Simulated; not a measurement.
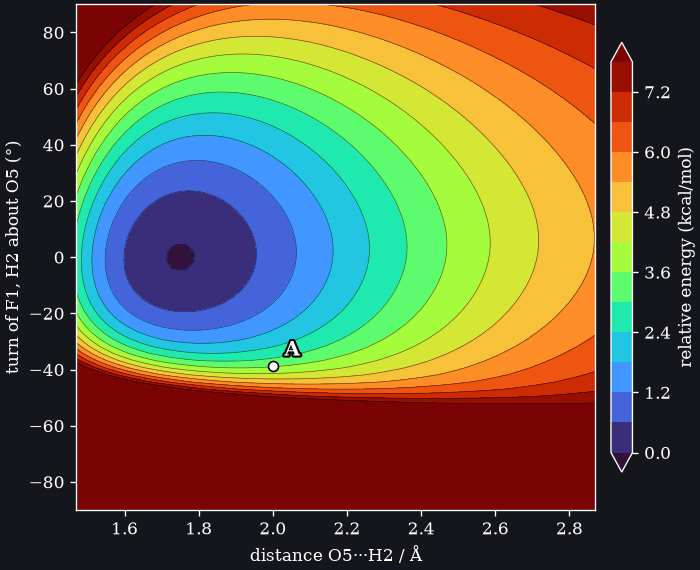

The pair FH···C₂H₆O. The turn is about an axis along (0.75, 0.63, 0.22) in the frame of the relaxed pair, normal to the line between the partners. Coordinates scanned: (1) distance O5···H2; (2) turn of F1, H2 about O5. The grid has 15 × 15 points. Points are written as (first, second). All energies are given in kcal/mol relative to the lowest grid point. Method: RHF/def2-SVPD.

In the figure: filled contours, one colour for all values above the top of the scale, the point A. Between grid points the surface is interpolated.

Question: Which way does the force act at A, and how strong is it?

Answer: A, at (2.000 Å, −38.6°), is not a stationary point. The computed force is 2.1 kcal/mol for each Å towards smaller values of distance O5···H2 and 0.21 kcal/mol for each degree towards larger values of turn of F1, H2 about O5.

Cost: a run of the calculation behind this (11 atoms in its input) needed 9.8 min of wall time on one thread of Intel Xeon 6975P-C (Granite Rapids). The host was shared, and the program was a development build.
